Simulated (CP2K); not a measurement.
# PM6 run of CH5NSi (SMILES [H]/N=C/[SiH3])

What is the energy change on altering one bond length of CH5NSi at PM6? 

The results are computed with CP2K 2026.2.

3 further runs of the same task are left out: 1 that didn't finish, 2 set aside as unsound or not needed.

**1. Starting point**

CH5NSi: 8 atoms, total charge 0, spin state singlet. As SMILES, `[H]/N=C/[SiH3]`. The shape is that of a GFN2-xTB optimisation.

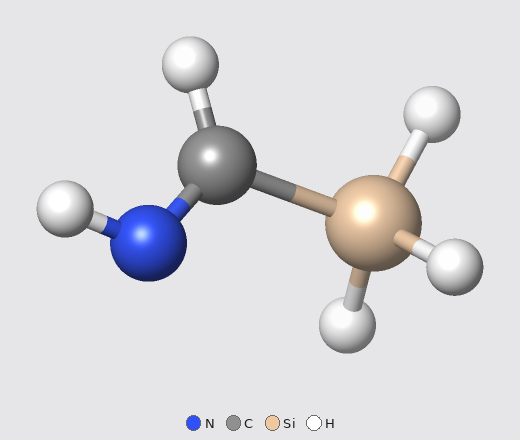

Viewed from a chosen angle; nitrogen blue, carbon grey, silicon light orange, hydrogen white.

**2. Energy and gradient at PM6**

Contents of mol.inp:

```
&GLOBAL
 PROJECT_NAME mol
 RUN_TYPE ENERGY_FORCE
 PRINT_LEVEL MEDIUM
&END GLOBAL

&FORCE_EVAL
 METHOD QS
 &DFT
  # Quickstep
  &QS
   METHOD PM6
   EPS_DEFAULT 1.0E-10
   &SE
    &COULOMB
     CUTOFF [angstrom] 50
     RC_RANGE [angstrom] 0
    &END COULOMB
    &EXCHANGE
     CUTOFF [angstrom] 50
     RC_RANGE [angstrom] 0
    &END EXCHANGE
   &END SE
  &END QS
  &POISSON
   PERIODIC NONE
   POISSON_SOLVER ANALYTIC
  &END POISSON
  &SCF
   SCF_GUESS ATOMIC
   EPS_SCF 1.0E-06
   MAX_SCF 30
   &OT
    MINIMIZER DIIS
    PRECONDITIONER FULL_SINGLE_INVERSE
   &END OT
   &OUTER_SCF
    EPS_SCF 1.0E-06
    MAX_SCF 5
   &END OUTER_SCF
  &END SCF
  &PRINT
   &MOMENTS
    PERIODIC F
    REFERENCE COM
    MAX_MOMENT 1
   &END MOMENTS
   &MO_CUBES
    NLUMO 5
    NHOMO -1
    WRITE_CUBE F
   &END MO_CUBES
   &HIRSHFELD OFF
   &END HIRSHFELD
  &END PRINT
 &END DFT
 &SUBSYS
  &CELL
   ABC 12.1 10.9 11.5
   PERIODIC NONE
  &END CELL
  &COORD
   SCALED T
   N    0.37056901   0.55939771   0.41414435
   C    0.47320702   0.57590413   0.41944609
   Si   0.55312190   0.50089495   0.54276957
   H    0.33023347   0.60094358   0.34677913
   H    0.51878306   0.63189495   0.35557130
   H    0.51259876   0.54938119   0.65322087
   H    0.66976653   0.53335550   0.52662957
   H    0.53834174   0.36810505   0.53598609
  &END COORD
 &END SUBSYS
 &PRINT
  &FORCES ON
  &END FORCES
 &END PRINT
&END FORCE_EVAL
```

Command:

```bash
$ OMP_NUM_THREADS=1 cp2k.psmp -i mol.inp > mol.out 2>&1
```

Log:

```text
CP2K| version string:                                       CP2K version 2026.2
[...]
 GLOBAL| Method name                                                        CP2K
[...]
 GLOBAL| Run type                                                   ENERGY_FORCE
[...]
                             - Atoms:                                          8
[...]
                             - Spherical basis functions:                     22
[...]
 Number of electrons:                                                         18
[...]
     1 OT DIIS     0.80E-01    0.0     0.34226877       -12.7349159282 -1.27E+01
[...]
    18 OT DIIS     0.80E-01    0.0     0.00000089       -16.2358479231 -2.34E-11
  *** SCF run converged in    18 steps ***
  Core-core repulsion energy [eV]:                            788.94694935259520
  Core Hamiltonian energy [eV]:                              -684.79016257356204
  Two-electron integral energy [eV]:                        -1091.91335370164234
  Electronic energy [eV]:                                   -1230.74683942438332
  Total energy [eV]:                                         -441.79989007178801
  Atomic reference energy [eV]:                               443.12373336362396
  Heat of formation [kcal/mol]:                                30.52855397209339
[...]
 SE_DIPOLE| Moment [Debye]         -1.45101392      -0.87358828       0.89235822
 SE_DIPOLE| Derivative [a.u.]       0.00000000       0.00000000       0.00000000
 *** WARNING in qs_scf_post_se.F:140 :: Printing of MO cube files not ***
 *** implemented for Semi-Empirical method.                           ***
 ENERGY| Total FORCE_EVAL ( QS ) energy [hartree]            -16.235847923105911
 FORCES| Atomic forces [hartree/bohr]
 FORCES|   Atom     x               y               z               |f|
 FORCES|      1 -4.94761902E-02 -6.23937783E-03 -3.72417304E-03   5.00069265E-02
 FORCES|      2  4.60871772E-02  4.39775370E-03  5.24839623E-03   4.65930660E-02
 FORCES|      3 -2.26019378E-03  3.51110211E-03 -5.27344052E-03   6.72647671E-03
 FORCES|      4 -5.98561696E-03 -6.37879399E-04 -5.88483609E-04   6.04820746E-03
 FORCES|      5  7.83381618E-03  2.72491586E-03 -1.79791310E-03   8.48683297E-03
 FORCES|      6 -1.05146090E-03  1.90255651E-03  5.98626120E-03   6.36872157E-03
 FORCES|      7  4.47443165E-03  6.74770414E-04 -1.70063075E-04   4.52821987E-03
 FORCES|      8  3.78036836E-04 -6.33384137E-03  3.19415917E-04   6.35314764E-03
 FORCES| Sum     2.77555756E-16  6.93889390E-18  2.22044605E-16
 FORCES| Total atomic force                                       3.55512521E-16
[...]
```

It took 1 s on 1 thread of Arm Neoverse N1, shared host; peak memory 0.14 GiB.

**3. The distorted shape at the same level**

Contents of run.inp:

```
&GLOBAL
  PROJECT run
  RUN_TYPE ENERGY_FORCE
  PRINT_LEVEL MEDIUM
&END GLOBAL

&FORCE_EVAL
  METHOD Quickstep
  &DFT
    &QS
      METHOD PM6
      EPS_DEFAULT 1.0E-10
      &SE
        &COULOMB
          CUTOFF [angstrom] 50
          RC_RANGE [angstrom] 0
        &END COULOMB
        &EXCHANGE
          CUTOFF [angstrom] 50
          RC_RANGE [angstrom] 0
        &END EXCHANGE
      &END SE
    &END QS
    &POISSON
      PERIODIC NONE
      POISSON_SOLVER ANALYTIC
    &END POISSON
    &SCF
      SCF_GUESS ATOMIC
      EPS_SCF 1.0E-06
      MAX_SCF 30
      &OT
        MINIMIZER DIIS
        PRECONDITIONER FULL_SINGLE_INVERSE
      &END OT
      &OUTER_SCF
        EPS_SCF 1.0E-06
        MAX_SCF 5
      &END OUTER_SCF
    &END SCF
    &PRINT
      &MOMENTS
        PERIODIC F
        REFERENCE COM
        MAX_MOMENT 1
      &END MOMENTS
      &MO_CUBES
        NLUMO 5
        NHOMO -1
        WRITE_CUBE F
      &END MO_CUBES
      &HIRSHFELD OFF
      &END HIRSHFELD
    &END PRINT
  &END DFT
  &SUBSYS
    &CELL
      ABC 12.2 10.9 11.5
      PERIODIC NONE
    &END CELL
    &COORD
      SCALED T
      N    0.36584352   0.55939771   0.41414435
      C    0.46764025   0.57590413   0.41944609
      Si   0.54690008   0.50089495   0.54276957
      H    0.32583861   0.60094358   0.34677913
      H    0.51284270   0.63189495   0.35557130
      H    0.50670910   0.54938119   0.65322087
      H    0.67416139   0.53660266   0.52501504
      H    0.53224107   0.36810505   0.53598609
    &END COORD
  &END SUBSYS
  &PRINT
    &FORCES ON
    &END FORCES
  &END PRINT
&END FORCE_EVAL
```

Command:

```bash
$ OMP_NUM_THREADS=1 cp2k.psmp -i run.inp > run.out 2>&1
```

Log:

```text
CP2K| version string:                                       CP2K version 2026.2
[...]
 GLOBAL| Method name                                                        CP2K
[...]
 GLOBAL| Run type                                                   ENERGY_FORCE
[...]
                             - Atoms:                                          8
[...]
                             - Spherical basis functions:                     22
[...]
 Number of electrons:                                                         18
[...]
     1 OT DIIS     0.80E-01    0.0     0.34038717       -12.7424523425 -1.27E+01
[...]
    21 OT DIIS     0.80E-01    0.0     0.00000086       -16.2311030410 -2.35E-10
  *** SCF run converged in    21 steps ***
  Core-core repulsion energy [eV]:                            785.27469818236887
  Core Hamiltonian energy [eV]:                              -683.94324837861654
  Two-electron integral energy [eV]:                        -1086.00445013560125
  Electronic energy [eV]:                                   -1226.94547344641705
  Total energy [eV]:                                         -441.67077526404830
  Atomic reference energy [eV]:                               443.12373336362396
  Heat of formation [kcal/mol]:                                33.50601240768517
[...]
 SE_DIPOLE| Moment [Debye]         -1.45086490      -0.87396597       0.89272431
 SE_DIPOLE| Derivative [a.u.]       0.00000000       0.00000000       0.00000000
 *** WARNING in qs_scf_post_se.F:140 :: Printing of MO cube files not ***
 *** implemented for Semi-Empirical method.                           ***
 ENERGY| Total FORCE_EVAL ( QS ) energy [hartree]            -16.231103041048510
 FORCES| Atomic forces [hartree/bohr]
 FORCES|   Atom     x               y               z               |f|
 FORCES|      1 -4.93292505E-02 -6.25745761E-03 -3.66124872E-03   4.98591564E-02
 FORCES|      2  4.64175096E-02  4.56931267E-03  5.06945592E-03   4.69165557E-02
 FORCES|      3  3.62238975E-02  1.28648959E-02 -9.93128554E-03   3.97027295E-02
 FORCES|      4 -5.99940028E-03 -6.28442907E-04 -6.04869944E-04   6.06247572E-03
 FORCES|      5  7.84387955E-03  2.71443124E-03 -1.77971184E-03   8.48893147E-03
 FORCES|      6 -6.53414878E-04  2.14471812E-03  5.95043083E-03   6.35880444E-03
 FORCES|      7 -3.53050512E-02 -9.10794616E-03  4.81526904E-03   3.67775494E-02
 FORCES|      8  8.01830254E-04 -6.29951130E-03  1.41960258E-04   6.35192310E-03
 FORCES| Sum    -6.73072709E-16 -1.73472348E-17 -1.04083409E-16
 FORCES| Total atomic force                                       6.81293735E-16
[...]
```

Run time: 1.1 s. Hardware: 1 thread of Arm Neoverse N1, shared host; peak memory 0.14 GiB.

**4. Summary of results**

At PM6:

| quantity | value |
| --- | --- |
| first shape: total energy | -16.23585 Eh |
| first shape: dipole moment | 1.91 D |
| first shape: heat of formation at this unrelaxed shape | 30.5 kcal/mol |
| first shape: largest force on an atom | 2.571 eV/Å |
| distorted shape: total energy | -16.23110 Eh |
| distorted shape: dipole moment | 1.91 D |
| distorted shape: heat of formation at this unrelaxed shape | 33.5 kcal/mol |
| distorted shape: largest force on an atom | 2.564 eV/Å |
| energy change with the Si3–H7 bond stretched from 1.467 to 1.614 Å | 0.129 eV |

In words: With the Si3–H7 bond stretched from 1.467 to 1.614 Å the energy rises by 0.13 eV (12.5 kJ/mol). The first shape isn't relaxed at this level, so the change isn't measured from a minimum. The largest force (first shape) is 2.57 eV/Å: the shape isn't a stationary point for this species at this level.
